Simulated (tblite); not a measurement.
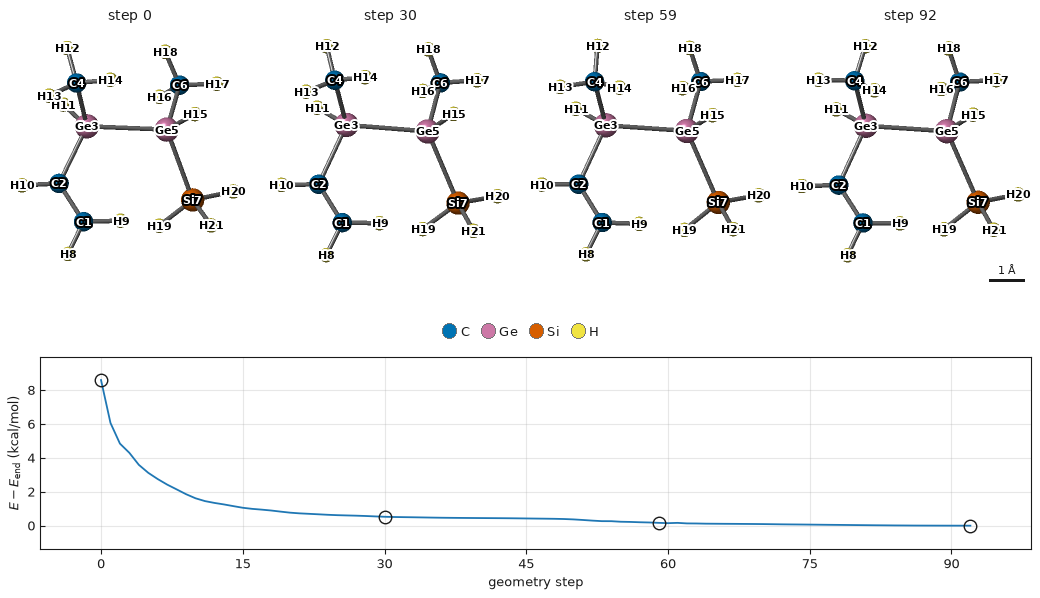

Frames of a relaxation of C₄H₁₄Ge₂Si, marked on the history of the run. The picture is a ball-and-stick view, seen at a tilt.

Level of theory: GFN2-xTB geometry optimisation, gas phase in tblite 0.8.0. 

Question: Describe the path.

Answer: The energy falls by 8.59 kcal/mol in 92 geometry steps. The largest move after the best rigid fit is that of H14, 0.67 Å. Largest moves by element: H 0.67 Å, Si 0.19 Å, Ge 0.16 Å, C 0.11 Å. Among the contacts that change: Ge3–Ge5 2.358 → 2.435 Å, Ge5–Si7 2.300 → 2.354 Å, C2–Ge3 1.912 → 1.964 Å, C4–H12 1.125 → 1.087 Å. Among the angles between lasting bonds that change: C2–Ge3–H11 112.5° → 104.9°, Ge3–Ge5–H15 110.7° → 104.3°, Ge3–Ge5–Si7 114.5° → 120.2°. Among other motions, groups turn about Ge3–C4 by about 40°. From step 0 to 30: H11 moves most (0.25 Å), energy −8.07 kcal/mol. From step 30 to 59: H14 moves most (0.37 Å), energy −0.36 kcal/mol. From step 59 to 92: H13 moves most (0.26 Å), energy −0.17 kcal/mol.

```csv
step,"E − E(0), kcal/mol"
0,0.00
1,-2.53
2,-3.75
3,-4.30
4,-5.00
5,-5.47
6,-5.84
7,-6.17
8,-6.45
9,-6.74
10,-6.98
14,-7.44
19,-7.76
23,-7.92
27,-8.00
32,-8.09
36,-8.12
40,-8.14
45,-8.17
49,-8.20
53,-8.33
57,-8.39
62,-8.46
66,-8.48
70,-8.50
75,-8.53
79,-8.55
83,-8.57
88,-8.59
92,-8.59
```

The GFN2-xTB geometry optimisation behind this (21 atoms in its input) took 0.98 s of wall time on one thread of Arm Neoverse V1, with a peak memory of 0.18 GiB. The host was shared with other jobs, which can slow a run.
